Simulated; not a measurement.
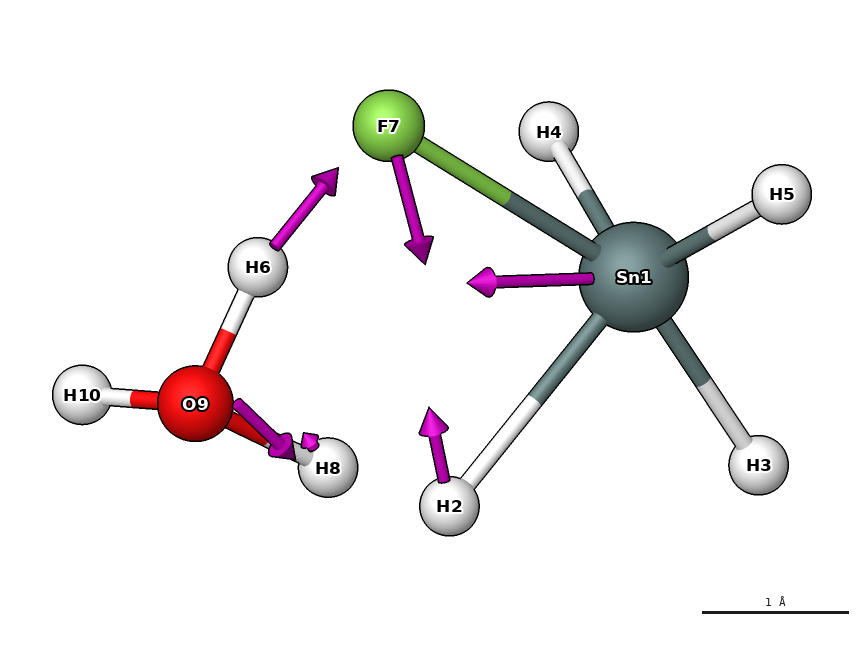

Arrows show the forces on the atoms, 0.7 Å of arrow for 1 eV/Å; forces under a tenth of the largest aren't drawn. Level of theory: PBE0-D4/def2-SVP.

On which atom is the force largest, and how large is it?

Answer. On Sn1: 1.46 eV/Å.

Along which bond is the force strongest?

Answer. Sn1–F7, now 2.358 Å: the forces pull its atoms together, so a first step downhill shortens it.

List the force components in the frame of the picture (x right, y up, z towards the viewer), in eV/Å.

| atom | Fx | Fy | Fz |
| --- | --- | --- | --- |
| Sn1 | −1.23 | −0.04 | 0.77 |
| H2 | −0.15 | 0.74 | 0.28 |
| H3 | −0.02 | 0.00 | 0.01 |
| H4 | 0.01 | 0.00 | 0.01 |
| H5 | 0.00 | 0.00 | −0.01 |
| H6 | 0.64 | 0.79 | −0.35 |
| F7 | 0.28 | −1.08 | −0.28 |
| H8 | −0.11 | 0.16 | 0.10 |
| O9 | 0.59 | −0.56 | −0.50 |
| H10 | 0.00 | −0.01 | −0.03 |

Timing: a run of the PBE0-D4/def2-SVP calculation behind this (10 atoms in its input) took 21 s of wall time on 4 threads of AMD EPYC 9R45. The host was shared with other jobs. The program was a development build.
